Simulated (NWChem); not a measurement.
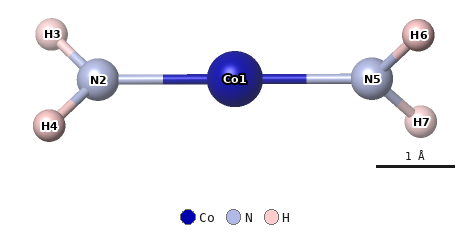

**Figure 1.** The structure as given in the input (ball-and-stick view, seen at a tilt; atoms are numbered from 1 in the order of the input). Sticks mark near contacts. Bond lengths as drawn: Co–N 1.76 Å and H–N 1.01 Å.

## Run report: CoN₂H₄, energy and gradient calculation

- system: CoN₂H₄ (Co(NH2)2), multiplicity 4, SMILES [NH2][Co][NH2]
- method: HF/STO-3G, UHF (NWChem 7.3.0)

The run did not end well. The geometry comes from this level: GFN2-xTB.

The program's output:
```
0:scf_gradient: scf energy failed:Received an Error in Communication
--------------------------------------------------------------------------
MPI_ABORT was invoked on rank 0 in communicator MPI COMM 3 DUP FROM 0
  Proc: [[14898,0],0]
  Errorcode: -1

NOTE: invoking MPI_ABORT causes Open MPI to kill all MPI processes.
You may or may not see output from other processes, depending on
exactly when Open MPI kills them.
--------------------------------------------------------------------------
ase.calculators.calculator.CalculationFailed: Calculator "nwchem" failed with command "nwchem geom.nwi > geom.nwo" failed in . with error code 255
```

The run was set up as follows.

Input:
```python
from ase.io import read
from ase.calculators.nwchem import NWChem

mol = read('geom.xyz')

calc = NWChem(
    label='geom',
    theory='scf',
    memory='2200 mb',
    basis='STO-3G',
    basispar='spherical bse',
    scf={'nopen': '3', 'uhf': None, 'thresh': '1e-08', 'maxiter': '80', 'print': 'low'},
)
mol.calc = calc

forces = mol.get_forces()
e = mol.get_potential_energy()
print(f"E = {e:.6f} eV")
print("forces (eV/A):")
for s, f in zip(mol.symbols, forces):
    print(f"{s:2s} {f[0]:10.5f} {f[1]:10.5f} {f[2]:10.5f}")
```

File geom.xyz:
```
7
CoH4N2 gradient
Co     0.003560    -0.002140     0.000300
N      0.005290    -0.017690     1.762820
H      0.058050     0.786580     2.378620
H     -0.058940    -0.825680     2.373010
N     -0.001950     0.014880    -1.762050
H      0.802630    -0.035050    -2.378100
H     -0.808640     0.079090    -2.374600
```

File geom.nwi:
```
title "geom"

permanent_dir geom

scratch_dir geom

start geom

geometry units angstrom nocenter noautosym noautoz
  Co 3.5599999999999998e-03 -2.1400000000000000e-03 2.9999999999999997e-04
  N  5.2900000000000004e-03 -1.7690000000000001e-02 1.7628200000000001e+00
  H  5.8049999999999997e-02 7.8657999999999995e-01 2.3786200000000002e+00
  H  -5.8939999999999999e-02 -8.2567999999999997e-01 2.3730099999999998e+00
  N  -1.9499999999999999e-03 1.4880000000000001e-02 -1.7620499999999999e+00
  H  8.0262999999999995e-01 -3.5049999999999998e-02 -2.3780999999999999e+00
  H  -8.0864000000000003e-01 7.9089999999999994e-02 -2.3746000000000000e+00
end

memory 2200 mb

basis spherical bse noprint
   * library STO-3G
end

scf
  nopen 3
  uhf
  thresh 1e-08
  maxiter 80
  print low
end

task scf gradient
```

Run as:
```bash
export ASE_NWCHEM_COMMAND="nwchem PREFIX.nwi > PREFIX.nwo"
python run.py
```

Outcome:

| quantity | value |
| --- | --- |
| outcome | not converged |
| basis functions | 32 |
| hardware | 1 thread of Intel Xeon (Sapphire Rapids), 16 GiB of memory available, shared host |
| wall time | 20 s |
| peak memory | 0.098 GiB |

Diagnosis:

The run did not converge. Its last values are not results. Notes on the run: scf_gradient: scf energy failed.
